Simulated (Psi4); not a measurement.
# Run report: C$_{2}$H$_{5}$AlO, single-point calculation

The run: single-point calculation of C$_{2}$H$_{5}$AlO. Method and program: PBE0/def2-SVP, RKS, dispersion D4 (Psi4 1.11).

The geometry comes from this level: PBE0-D4/def2-TZVP.

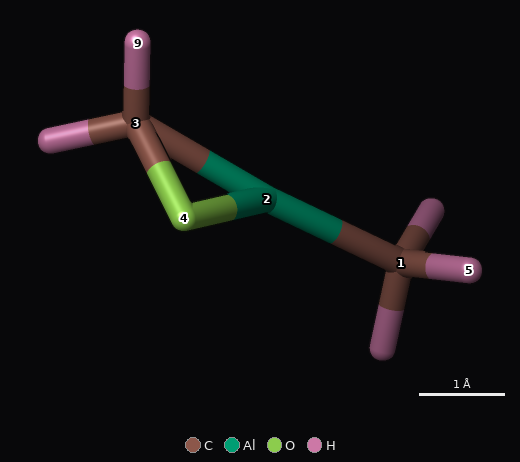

Figure 1. The input geometry (stick view, seen at a tilt; atoms are numbered from 1 in the order of the input). Sticks mark near contacts. Bond lengths as drawn: Al–C 1.88 to 1.93 Å, Al–O 1.71 Å, C–H 1.09 Å and C–O 1.49 Å.

**Results in brief**

| quantity | value |
| --- | --- |
| outcome | converged |
| total energy | −396.365813 hartree |
| dispersion energy | −0.004084 hartree |
| basis functions | 85 |
| HOMO | −6.14 eV |
| LUMO | −0.47 eV |
| dipole moment | 3.23 D |
| hardware | 1 thread of Intel Xeon (Granite Rapids), 32 GiB of memory available, shared host |
| wall time | 7.2 s |
| peak memory | 0.6 GiB |

**Input (run.py)**
```python
import psi4

psi4.set_memory(1600000000)
psi4.set_num_threads(1)
psi4.core.set_output_file('psi4.out', False)

with open('c2h5alo.xyz') as f:
    atoms = ''.join(f.readlines()[2:])
molecule = psi4.geometry('0 1\n' + atoms + 'symmetry c1')

psi4.set_options({
    'basis': 'def2-SVP',
})

energy_value = psi4.energy('pbe0-d4')
print(f'pbe0-d4 energy: {energy_value:.10f} Eh')
for k, v in sorted(psi4.core.scalar_variables().items()):
    print(f'{k:45s} {v:18.10f}')
```

**File c2h5alo.xyz**
```
9
C2H5AlO
C     -0.670900     1.320200    -1.081500
Al     0.051300    -0.076700     0.044200
C      0.678700    -1.280200     1.349300
O      0.789300    -1.609500    -0.097900
H      0.039700     1.575000    -1.872100
H     -0.900200     2.226000    -0.517500
H     -1.591200     0.976800    -1.562100
H      0.038500    -1.980500     1.887700
H      1.653200    -1.197400     1.832800
```

Launch command:
```bash
python run.py
```

**The program's output**
```
=> Loading Basis Set <=

    Name: DEF2-SVP
    Role: ORBITAL
    Keyword: BASIS

   => PBE0-D4(BJ,EEQ)ATM: Empirical Dispersion <=

        a1 =       0.400856
        a2 =       5.029288
       alp =      16.000000
        s6 =       1.000000
        s8 =       1.200655
        s9 =       1.000000
        ga =       3.000000
        gc =       2.000000
        wf =       6.000000

         ---------------------------------------------------------
                                   SCF
                              RKS Reference
                        1 Threads,   1525 MiB Core
         ---------------------------------------------------------

  ==> Geometry <==

    Molecular point group: c1
    Full point group: C1

    Geometry (in Angstrom), charge = 0, multiplicity = 1:

       Center              X                  Y                   Z               Mass
    ------------   -----------------  -----------------  -----------------  -----------------
         C           -0.856090375807     1.677357165432    -1.117704287676    12.000000000000
         AL          -0.133890375807     0.280457165432     0.007995712324    26.981538530000
         C            0.493509624193    -0.923042834568     1.313095712324    12.000000000000
         O            0.604109624193    -1.252342834568    -0.134104287676    15.994914619570
         H           -0.145490375807     1.932157165432    -1.908304287676     1.007825032230
         H           -1.085390375807     2.583157165432    -0.553704287676     1.007825032230
         H           -1.776390375807     1.333957165432    -1.598304287676     1.007825032230
         H           -0.146690375807    -1.623342834568     1.851495712324     1.007825032230
         H            1.468009624193    -0.840242834568     1.796595712324     1.007825032230

  Running in c1 symmetry.

  Rotational constants: A =      0.76194  B =      0.11891  C =      0.10703 [cm^-1]
  Rotational constants: A =  22842.26486  B =   3564.92729  C =   3208.68645 [MHz]
  Nuclear repulsion =  145.500629802387095

  Charge       = 0
  Multiplicity = 1
  Electrons    = 38
  Nalpha       = 19
  Nbeta        = 19

  ==> Algorithm <==

  SCF Algorithm Type is DF.
  DIIS enabled.
  MOM disabled.
  Fractional occupation disabled.
  Guess Type is SAD.
  Energy threshold   = 1.00e-06
  Density threshold  = 1.00e-06
  Integral threshold = 1.00e-12

  ==> Primary Basis <==

  Basis Set: DEF2-SVP
    Blend: DEF2-SVP
    Number of shells: 41
    Number of basis functions: 85
    Number of Cartesian functions: 89
    Spherical Harmonics?: true
    Max angular momentum: 2

  ==> DFT Potential <==

   => LibXC <=

    Version 7.1.2

   => Composite Functional: PBE0-D4BJEEQATM <=

    PBE0-d4bjeeqatm Hyb-GGA Exchange-Correlation Functional

    Deriv               =              1
    GGA                 =           TRUE
    Meta                =          FALSE

    Exchange Hybrid     =           TRUE
    MP2 Hybrid          =          FALSE

   => Exchange Functionals <=

    0.7500   Perdew, Burke & Ernzerhof

   => Exact (HF) Exchange <=

    0.2500               HF

   => Correlation Functionals <=

    1.0000   Perdew, Burke & Ernzerhof

   => LibXC Density Thresholds  <==

    XC_HYB_GGA_XC_PBEH:  1.00E-15

   => Molecular Quadrature <=

    Radial Scheme          =       TREUTLER
    Pruning Scheme         =           NONE
    Nuclear Scheme         =       TREUTLER

    Blocking Scheme        =         OCTREE
    BS radius alpha        =              1
    Pruning alpha          =              1
    Radial Points          =             75
    Spherical Points       =            302
    Total Points           =         195262
    Total Blocks           =           1522
    Max Points             =            256
    Max Functions          =             84
    Weights Tolerance      =       1.00E-15

   => Loading Basis Set <=

    Name: (DEF2-SVP AUX)
    Role: JKFIT
    Keyword: DF_BASIS_SCF

  ==> Integral Setup <==

  DFHelper Memory: AOs need 0.026 GiB; user supplied 0.769 GiB.
  SCF_SUBTYPE=INCORE selected. In-core MEM_DF algorithm will be used.
  Using in-core AOs.

  ==> MemDFJK: Density-Fitted J/K Matrices <==

    J tasked:                   Yes
    K tasked:                   Yes
    wK tasked:                   No
    Memory [MiB]:               787
    Algorithm:                 Core
    Schwarz Cutoff:           1E-12
    Mask sparsity (%):       2.9343
    Fitting Condition:        1E-10

   => Auxiliary Basis Set <=

  Basis Set: (DEF2-SVP AUX)
    Blend: DEF2-UNIVERSAL-JKFIT
    Number of shells: 143
    Number of basis functions: 445
    Number of Cartesian functions: 526
    Spherical Harmonics?: true
    Max angular momentum: 4

  Cached 100.0% of DFT collocation blocks in 0.349 [GiB].

  Minimum eigenvalue in the overlap matrix is 8.8771405079E-03.
  Reciprocal condition number of the overlap matrix is 1.6828380630E-03.
    Using symmetric orthogonalization.

  ==> Pre-Iterations <==

  SCF Guess: Superposition of Atomic Densities via on-the-fly atomic UHF (no occupation information).

   -------------------------
    Irrep   Nso     Nmo
   -------------------------
     A         85      85
   -------------------------
    Total      85      85
   -------------------------

  ==> Iterations <==

                           Total Energy        Delta E     RMS |[F,P]|

   @DF-RKS iter SAD:  -395.65113614832785   -3.95651e+02   0.00000e+00
   @DF-RKS iter   1:  -395.91334648776086   -2.62210e-01   1.09553e-02 ADIIS/DIIS
   @DF-RKS iter   2:  -394.90836739121977    1.00498e+00   1.96573e-02 ADIIS/DIIS
   @DF-RKS iter   3:  -396.27495916367678   -1.36659e+00   5.07742e-03 ADIIS/DIIS
   @DF-RKS iter   4:  -396.36068788368527   -8.57287e-02   1.24921e-03 ADIIS/DIIS
   @DF-RKS iter   5:  -396.36536827704646   -4.68039e-03   3.15918e-04 ADIIS/DIIS
   @DF-RKS iter   6:  -396.36575661616951   -3.88339e-04   1.25517e-04 ADIIS/DIIS
   @DF-RKS iter   7:  -396.36580896124190   -5.23451e-05   2.90741e-05 DIIS
   @DF-RKS iter   8:  -396.36581247454325   -3.51330e-06   3.07738e-06 DIIS
   @DF-RKS iter   9:  -396.36581252796429   -5.34210e-08   7.41720e-07 DIIS
  Energy and wave function converged.

  ==> Post-Iterations <==

   Electrons on quadrature grid:
      Ntotal   =   38.0000206257 ; deviation = 2.063e-05

    Orbital Energies [Eh]
    ---------------------

    Doubly Occupied:

       1A    -56.139728     2A    -19.166867     3A    -10.244619
       4A    -10.237528     5A     -4.177217     6A     -2.713688
       7A     -2.708518     8A     -2.705874     9A     -0.965241
      10A     -0.717610    11A     -0.621939    12A     -0.434307
      13A     -0.431794    14A     -0.429281    15A     -0.424139
      16A     -0.391988    17A     -0.337351    18A     -0.268188
      19A     -0.225620

    Virtual:

      20A     -0.017164    21A     -0.012993    22A      0.040766
      23A      0.091762    24A      0.123837    25A      0.126435
      26A      0.128417    27A      0.158060    28A      0.180853
      29A      0.201119    30A      0.272811    31A      0.355953
      32A      0.366441    33A      0.374487    34A      0.415474
      35A      0.431665    36A      0.462932    37A      0.475257
      38A      0.531906    39A      0.554169    40A      0.580359
      41A      0.635637    42A      0.679695    43A      0.680225
      44A      0.687367    45A      0.702628    46A      0.706429
      47A      0.735492    48A      0.772574    49A      0.801060
      50A      0.892607    51A      0.976386    52A      1.061920
      53A      1.128572    54A      1.211561    55A      1.237988
      56A      1.281203    57A      1.311566    58A      1.526208
      59A      1.527624    60A      1.687213    61A      1.694190
      62A      1.740193    63A      1.752434    64A      1.778514
      65A      1.858269    66A      1.918521    67A      1.940915
      68A      1.963101    69A      1.969275    70A      2.130807
      71A      2.151278    72A      2.244260    73A      2.425658
      74A      2.432179    75A      2.448752    76A      2.701548
      77A      2.761464    78A      2.772711    79A      2.866300
      80A      2.874431    81A      2.922380    82A      2.924547
      83A      3.022687    84A      3.155909    85A      3.337223

    Final Occupation by Irrep:
              A
    DOCC [    19 ]
    NA   [    19 ]
    NB   [    19 ]

  @DF-RKS Final Energy:  -396.36581252796429

   => Energetics <=

    Nuclear Repulsion Energy =            145.5006298023870954
    One-Electron Energy =                -835.6524402339699691
    Two-Electron Energy =                 323.8517694820685051
    DFT Exchange-Correlation Energy =     -30.0616874309652253
    Empirical Dispersion Energy =          -0.0040841474847658
    VV10 Nonlocal Energy =                  0.0000000000000000
    Total Energy =                       -396.3658125279642945

Computation Completed

Properties will be evaluated at   0.000000,   0.000000,   0.000000 [a0]

Properties computed using the SCF density matrix

 Multipole Moments:

 ------------------------------------------------------------------------------------
     Multipole            Electronic (a.u.)      Nuclear  (a.u.)        Total (a.u.)
 ------------------------------------------------------------------------------------

 L = 1.  Multiply by 2.5417464519 to convert [e a0] to [Debye]
 Dipole X            :          0.8964334           -1.4534531           -0.5570197
 Dipole Y            :         -1.7700524            2.9078582            1.1378058
 Dipole Z            :          0.2837978           -0.3945048           -0.1107070
 Magnitude           :                                                    1.2716639

 ------------------------------------------------------------------------------------

	total time  =          6 seconds =       0.10 minutes
```

**Standard output**
```
pbe0-d4 energy: -396.3658125280 Eh
CURRENT ENERGY                                   -396.3658125280
CURRENT REFERENCE ENERGY                         -396.3658125280
DD SOLVATION ENERGY                                 0.0000000000
DFT FUNCTIONAL TOTAL ENERGY                      -396.3617283805
DFT TOTAL ENERGY                                 -396.3658125280
DFT VV10 ENERGY                                     0.0000000000
DFT XC ENERGY                                     -30.0616874310
DISPERSION CORRECTION ENERGY                       -0.0040841475
GRID ELECTRONS ALPHA                               19.0000103128
GRID ELECTRONS BETA                                19.0000103128
GRID ELECTRONS TOTAL                               38.0000206257
NUCLEAR REPULSION ENERGY                          145.5006298024
ONE-ELECTRON ENERGY                              -835.6524402340
PBE0-D4(BJ,EEQ)ATM DISPERSION CORRECTION ENERGY      -0.0040841475
PCM POLARIZATION ENERGY                             0.0000000000
PE ENERGY                                           0.0000000000
SCF ITERATION ENERGY                             -396.3658125280
SCF ITERATIONS                                      9.0000000000
SCF TOTAL ENERGY                                 -396.3658125280
TWO-ELECTRON ENERGY                               323.8517694821
XC GRID RADIAL POINTS                              75.0000000000
XC GRID SPHERICAL POINTS                          302.0000000000
XC GRID TOTAL POINTS                           195262.0000000000
```

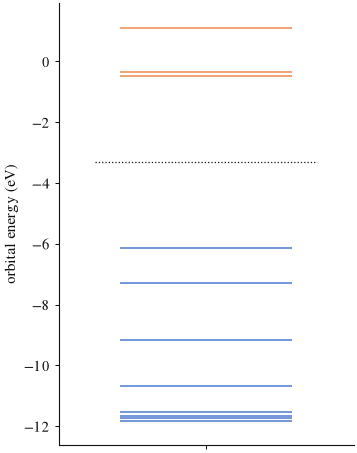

Figure 2. Orbital energies near the frontier; the dotted line parts filled from empty levels, and levels within 0.02 eV of each other stand side by side. Highest filled −6.14 eV, lowest empty −0.47 eV, 5.67 eV apart.
